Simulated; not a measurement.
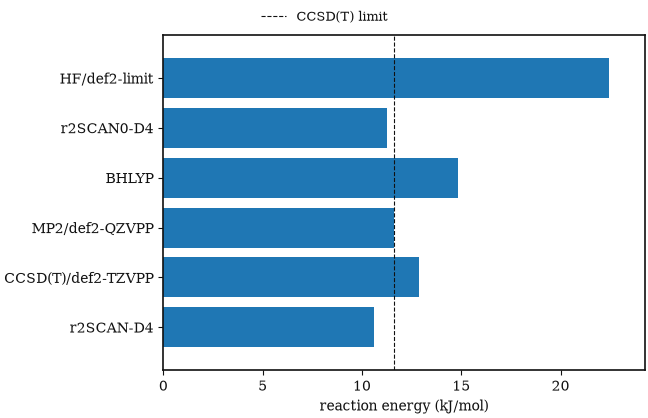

Electronic reaction energy of C₂H₆BFO (CCOBF) + CH₇NSn (N[CH2][SnH3]) → CH₇BFNSn (FBN[CH2][SnH3]) + C₂H₆O (CCO) (SMILES in brackets) at several levels (functionals in def2-TZVPP unless a basis is named), isolated molecules at PBE0-D4 triple-zeta geometries, minima by their frequencies, no zero-point or thermal terms. The line is frozen-core CCSD(T) at the basis limit (MP2 extrapolated from triple and quadruple zeta, plus CCSD(T) less MP2 in a smaller set). No dispersion term is added to BHLYP. The distance of MP2/def2-QZVPP and CCSD(T)/def2-TZVPP to the limit includes basis error. Core potentials past Kr.

What range do the values span, the line included?

Answer. From 10.6 kJ/mol (r2SCAN-D4) to 22.4 kJ/mol (HF/def2-limit).

Give the values.

Answer.
```
             level  kJ/mol  less CCSD(T) limit
     HF/def2-limit    22.4                10.8
        r2SCAN0-D4    11.2                −0.4
             BHLYP    14.8                 3.2
    MP2/def2-QZVPP    11.6                 0.0
CCSD(T)/def2-TZVPP    12.9                 1.2
         r2SCAN-D4    10.6                −1.0
     CCSD(T) limit    11.6                 0.0
```

Known limits of this run: outer-core shells are correlated without core-valence functions, which makes the correlated values less sure; spin-orbit coupling is left out, and with Sn it can shift these values; one conformer of each flexible molecule.
